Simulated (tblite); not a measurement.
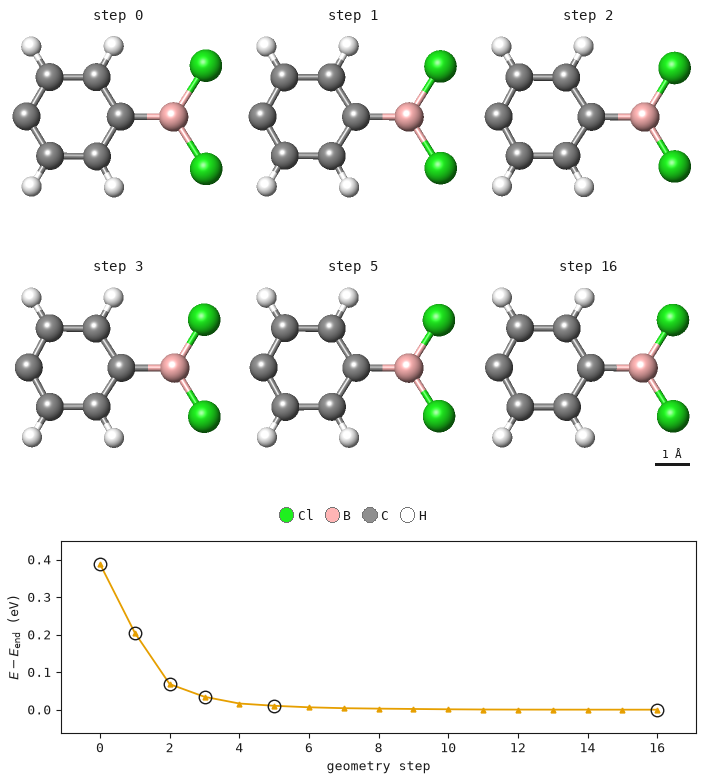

Frames of a relaxation of C₆H₄BCl₂ (multiplicity 2), marked on the history of the run. A ball-and-stick model, seen at a tilt.

Method: GFN2-xTB geometry optimisation, gas phase (tblite). 

Q: What happens along the run?

A: The energy falls by 0.388 eV in 16 geometry steps. The atom that moves furthest after the best rigid fit is a Cl atom (0.14 Å). Largest moves by element: Cl 0.14 Å, C 0.08 Å, H 0.03 Å, B 0.02 Å. Near-neighbour distances that change, for instance: B–Cl 1.863 → 1.723 Å, C–C 1.398 → 1.364 Å, B–C 1.577 → 1.557 Å, C–C 1.416 → 1.401 Å. Among the angles between lasting bonds that change: C–C–C 120.0° → 124.9°, C–C–C 120.6° → 117.3°, C–C–H 119.2° → 122.3°. From step 0 to 1: a C atom moves most (0.03 Å), energy −0.183 eV. From step 1 to 2: a Cl atom moves most (0.06 Å), energy −0.137 eV. From step 2 to 3: a Cl atom moves most (0.03 Å), energy −0.034 eV. From step 3 to 5: the B atom moves most (0.03 Å), energy −0.024 eV. From step 5 to 16: a Cl atom moves most (0.03 Å), energy −0.010 eV.

```
step  E − E(0), eV
   0        0.0000
   1       -0.1834
   2       -0.3200
   3       -0.3538
   4       -0.3717
   5       -0.3777
   6       -0.3818
   7       -0.3841
   8       -0.3853
   9       -0.3862
  10       -0.3871
  11       -0.3877
  12       -0.3879
  13       -0.3880
  14       -0.3881
  15       -0.3881
  16       -0.3881
```

Timing: the GFN2-xTB geometry optimisation behind this (13 atoms in its input) needed 0.14 s of wall time on one thread of Arm Neoverse V1, with a peak memory of 0.17 GiB. The host was shared with other jobs.
